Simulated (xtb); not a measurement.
## Energy and gradient calculation of C₄H₉Si

- system: C₄H₉Si, multiplicity 4, SMILES [CH2]C(=C)C[SiH3]
- method: GFN2-xTB (xtb 6.7.1)

The geometry is that of the parent species in another charge or spin state. The geometry comes from this level: GFN2-xTB.

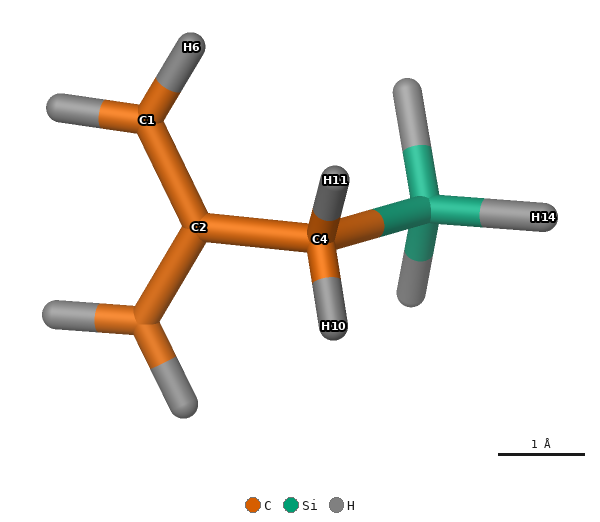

The structure (stick view, seen at a tilt; atoms are numbered from 1 in the order of the input). Bond lengths as drawn: C–C 1.38 to 1.50 Å, C–H 1.07 to 1.09 Å, C–Si 1.91 Å and H–Si 1.46 Å.

**Input file (coord)**
```
$coord
     -0.045447913297      2.485726847071      2.496743950378  c
     -1.118018667112      0.690770487596      0.947659856977  c
     -3.358043323460      1.130282989661     -0.300315275726  c
      0.226615956865     -1.773073330953      0.556221987522  c
      2.553416836856     -1.542167695785     -2.186432023453  si
      1.706233717925      2.137488116825      3.464604979628  h
     -0.937625411256      4.286730330146      2.795528547943  h
     -4.189239359377     -0.271534746847     -1.512593481934  h
     -4.351340066347      2.889939265129     -0.086889607210  h
     -1.141337887490     -3.264634161120      0.171643823900  h
      1.237978481504     -2.296810926393      2.272849199132  h
      1.168209792982     -0.997718702019     -4.517144636522  h
      4.366571258912      0.484355703003     -1.681761764611  h
      3.882026583296     -3.959373073577     -2.420153350547  h
$end
```

Run as:
```bash
xtb coord --grad --chrg 0 -u 3 --gfn 2 | tee coord.out
```

**What the program printed**
```
* xtb version 6.7.1
   ID    Z sym.   atoms
    1    6 c      1-4
    2   14 si     5
    3    1 h      6-14

           -------------------------------------------------
          |                Calculation Setup                |
           -------------------------------------------------

          program call               : xtb coord --grad --chrg 0 -u 3 --gfn 2
          coordinate file            : coord
          omp threads                :                     1

           -------------------------------------------------
          |                 G F N 2 - x T B                 |
           -------------------------------------------------

      * Hamiltonian:
        H0-scaling (s, p, d)           1.850000    2.230000    2.230000
        zeta-weighting                 0.500000
      * Dispersion:
        s8                             2.700000
        a1                             0.520000
        a2                             5.000000
        s9                             5.000000
      * Repulsion:
        kExp                           1.500000    1.000000
        rExp                           1.000000
      * Coulomb:
        alpha                          2.000000
        third order                    shell-resolved
        anisotropic                    true
        a3                             3.000000
        a5                             4.000000
        cn-shift                       1.200000
        cn-exp                         4.000000
        max-rad                        5.000000

          ...................................................
          :                      SETUP                      :
          :.................................................:
          :  # basis functions                  35          :
          :  # atomic orbitals                  34          :
          :  # shells                           20          :
          :  # electrons                        29          :
          :  max. iterations                   250          :
          :  Hamiltonian                  GFN2-xTB          :
          :  restarted?                      false          :
          :  GBSA solvation                  false          :
          :  PC potential                    false          :
          :  electronic temp.          300.0000000     K    :
          :  accuracy                    1.0000000          :
          :  -> integral cutoff          0.2500000E+02      :
          :  -> integral neglect         0.1000000E-07      :
          :  -> SCF convergence          0.1000000E-05 Eh   :
          :  -> wf. convergence          0.1000000E-03 e    :
          :  Broyden damping             0.4000000          :
          :  net charge                          0          :
          :  unpaired electrons                  3          :
          ...................................................

 iter      E             dE          RMSdq      gap      omega  full diag
   1    -14.7521192 -0.147521E+02  0.504E+00    0.48       0.0  T
   2    -14.7728228 -0.207036E-01  0.388E+00    0.78       1.0  T
   3    -14.6517014  0.121121E+00  0.421E+00    0.32       1.0  T
   4    -14.7885147 -0.136813E+00  0.230E+00    0.78       1.0  T
   5    -14.8022897 -0.137750E-01  0.165E+00    0.72       1.0  T
   6    -14.7999196  0.237013E-02  0.146E+00    0.71       1.0  T
   7    -14.8139216 -0.140019E-01  0.544E-01    0.54       1.0  T
   8    -14.8136837  0.237886E-03  0.532E-01    0.54       1.0  T
   9    -14.8141071 -0.423436E-03  0.338E-01    0.51       1.0  T
  10    -14.8141627 -0.555937E-04  0.129E-01    0.48       1.0  T
  11    -14.8141682 -0.555555E-05  0.454E-02    0.47       1.0  T
  12    -14.8141704 -0.219845E-05  0.181E-02    0.47       1.5  T
  13    -14.8141709 -0.463861E-06  0.126E-02    0.47       2.1  T
  14    -14.8141713 -0.340117E-06  0.419E-03    0.47       6.4  T
  15    -14.8141712  0.269587E-07  0.261E-03    0.47      10.3  T
  16    -14.8141712 -0.192911E-07  0.173E-03    0.47      15.4  T
  17    -14.8141713 -0.221495E-07  0.451E-04    0.47      59.2  T
  18    -14.8141713 -0.105466E-08  0.266E-04    0.47     100.5  T

   *** convergence criteria satisfied after 18 iterations ***

         #    Occupation            Energy/Eh            Energy/eV
      -------------------------------------------------------------
         1        2.0000           -0.7047917             -19.1784
       ...           ...                  ...                  ...
        10        2.0000           -0.4473976             -12.1743
        11        2.0000           -0.4394243             -11.9573
        12        2.0000           -0.4179834             -11.3739
        13        2.0000           -0.4166256             -11.3370
        14        1.0000           -0.3960362             -10.7767
        15        1.0000           -0.3231393              -8.7931
        16        0.9999           -0.1775993              -4.8327 (HOMO)
        17        0.0001           -0.1603599              -4.3636 (LUMO)
        18        0.0000           -0.1567416              -4.2652
        19                         -0.1413022              -3.8450
        20                         -0.0607177              -1.6522
        21                         -0.0542126              -1.4752
       ...                                ...                  ...
        34                          0.7122423              19.3811
      -------------------------------------------------------------
                  HL-Gap            0.0172395 Eh            0.4691 eV
             Fermi-level           -0.2876095 Eh           -7.8263 eV

 SCC (total)                   0 d,  0 h,  0 min,  0.010 sec
 SCC setup                      ...        0 min,  0.000 sec (  1.702%)
 Dispersion                     ...        0 min,  0.000 sec (  1.038%)
 classical contributions        ...        0 min,  0.000 sec (  0.366%)
 integral evaluation            ...        0 min,  0.002 sec ( 16.326%)
 iterations                     ...        0 min,  0.005 sec ( 55.508%)
 molecular gradient             ...        0 min,  0.002 sec ( 23.690%)
 printout                       ...        0 min,  0.000 sec (  1.234%)

         :::::::::::::::::::::::::::::::::::::::::::::::::::::
         ::                     SUMMARY                     ::
         :::::::::::::::::::::::::::::::::::::::::::::::::::::
         :: total energy             -14.576695863921 Eh    ::
         :: gradient norm              0.166002942968 Eh/a0 ::
         :: HOMO-LUMO gap              0.469109743283 eV    ::
         ::.................................................::
         :: SCC energy               -14.814151727107 Eh    ::
         :: -> isotropic ES            0.008886238575 Eh    ::
         :: -> anisotropic ES          0.005392755133 Eh    ::
         :: -> anisotropic XC          0.008569974078 Eh    ::
         :: -> dispersion             -0.008964187405 Eh    ::
         :: repulsion energy           0.237455863186 Eh    ::
         :: add. restraining           0.000000000000 Eh    ::
         :: total charge              -0.000000000103 e     ::
         :::::::::::::::::::::::::::::::::::::::::::::::::::::

           -------------------------------------------------
          |                Property Printout                |
           -------------------------------------------------

    * Orbital Energies and Occupations

         #    Occupation            Energy/Eh            Energy/eV
      -------------------------------------------------------------
         1        2.0000           -0.7047917             -19.1784
       ...           ...                  ...                  ...
         4        2.0000           -0.5845051             -15.9052
         5        2.0000           -0.5359356             -14.5835
         6        2.0000           -0.5052295             -13.7480
         7        2.0000           -0.5043106             -13.7230
         8        2.0000           -0.4623480             -12.5811
         9        2.0000           -0.4597171             -12.5095
        10        2.0000           -0.4473976             -12.1743
        11        2.0000           -0.4394243             -11.9573
        12        2.0000           -0.4179834             -11.3739
        13        2.0000           -0.4166256             -11.3370
        14        1.0000           -0.3960362             -10.7767
        15        1.0000           -0.3231393              -8.7931
        16        0.9999           -0.1775993              -4.8327 (HOMO)
        17        0.0001           -0.1603599              -4.3636 (LUMO)
        18        0.0000           -0.1567416              -4.2652
        19                         -0.1413022              -3.8450
        20                         -0.0607177              -1.6522
        21                         -0.0542126              -1.4752
        22                          0.1038981               2.8272
        23                          0.1442098               3.9241
        24                          0.1654837               4.5030
        25                          0.1869409               5.0869
        26                          0.1973175               5.3693
        27                          0.2866519               7.8002
       ...                                ...                  ...
        34                          0.7122423              19.3811
      -------------------------------------------------------------
                  HL-Gap            0.0172395 Eh            0.4691 eV
             Fermi-level           -0.2876095 Eh           -7.8263 eV

     #   Z          covCN         q      C6AA      α(0)
     1   6 c        2.854    -0.099    30.491     9.050
     2   6 c        2.963    -0.014    28.361     8.735
     3   6 c        2.854    -0.100    30.499     9.052
     4   6 c        3.710    -0.082    22.209     6.735
     5  14 si       3.654     0.360   101.000    19.266
     6   1 h        0.926     0.028     2.609     2.526
     7   1 h        0.926     0.037     2.485     2.465
     8   1 h        0.926     0.029     2.607     2.525
     9   1 h        0.926     0.038     2.481     2.463
    10   1 h        0.925     0.041     2.430     2.438
    11   1 h        0.925     0.040     2.445     2.445
    12   1 h        0.918    -0.093     5.340     3.614
    13   1 h        0.918    -0.094     5.364     3.622
    14   1 h        0.918    -0.092     5.279     3.593

 Mol. C6AA /au·bohr⁶  :       2241.639199
 Mol. C8AA /au·bohr⁸  :      64515.716152
 Mol. α(0) /au        :         78.530578

Wiberg/Mayer (AO) data.
largest (>0.10) Wiberg bond orders for each atom

 ---------------------------------------------------------------------------
     #   Z sym  total        # sym  WBO       # sym  WBO       # sym  WBO
 ---------------------------------------------------------------------------
     1   6 c    3.411 --     2 c    1.166     6 h    0.982     7 h    0.978
                             5 si   0.111
     2   6 c    3.860 --     4 c    1.197     1 c    1.166     3 c    1.166
                             5 si   0.276
     3   6 c    3.410 --     2 c    1.166     8 h    0.982     9 h    0.977
                             5 si   0.110
     4   6 c    3.864 --     2 c    1.197    10 h    0.983    11 h    0.983
                             5 si   0.469
     5  14 si   3.560 --    13 h    0.877    12 h    0.876    14 h    0.850
                             4 c    0.469     2 c    0.276     1 c    0.111
                             3 c    0.110
     6   1 h    0.999 --     1 c    0.982
     7   1 h    0.999 --     1 c    0.978
     8   1 h    0.999 --     3 c    0.982
     9   1 h    0.999 --     3 c    0.977
    10   1 h    0.998 --     4 c    0.983
    11   1 h    0.998 --     4 c    0.983
    12   1 h    0.991 --     5 si   0.876
    13   1 h    0.991 --     5 si   0.877
    14   1 h    0.989 --     5 si   0.850
 ---------------------------------------------------------------------------

Topologies differ in total number of bonds
Writing topology from bond orders to xtbtopo.mol

molecular dipole:
                 x           y           z       tot (Debye)
 q only:        0.113      -0.276      -0.008
   full:       -0.320      -0.240       0.506       1.640
molecular quadrupole (traceless):
                xx          xy          yy          xz          yz          zz
 q only:       -0.325      -0.173       0.786       0.478      -0.137      -0.461
  q+dip:       -1.556       0.476       4.143       5.374      -1.018      -2.587
   full:       -1.386       0.494       2.937       3.236      -1.412      -1.551

           -------------------------------------------------
          | TOTAL ENERGY              -14.576695863921 Eh   |
          | GRADIENT NORM               0.166002942968 Eh/α |
          | HOMO-LUMO GAP               0.469109743283 eV   |
           -------------------------------------------------

------------------------------------------------------------------------
------------------------------------------------------------------------
 total:
 *  cpu-time:     0 d,  0 h,  0 min,  0.021 sec
 * ratio c/w:     1.000 speedup
 SCF:
 *  cpu-time:     0 d,  0 h,  0 min,  0.010 sec
 * ratio c/w:     1.000 speedup
```

**Standard error**
```
normal termination of xtb
```

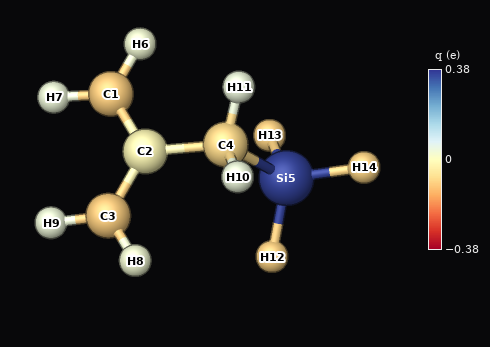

Mulliken charges, as the colour of each atom (ball-and-stick view, seen at a tilt; atoms are numbered from 1 in the order of the input). By element: C −0.10 to −0.01, Si +0.36 and H −0.09 to +0.04 e.

**Summary**

- outcome: converged
- electrons treated: 29
- total energy: −14.576696 hartree
- dispersion energy: −0.008964 hartree
- basis functions: 35
- largest force: 4.831 eV/Å
- dipole moment: 1.64 D
- hardware: 1 thread of Intel Xeon (Sapphire Rapids), 288 GiB of memory available, shared host
- peak memory: 0.068 GiB
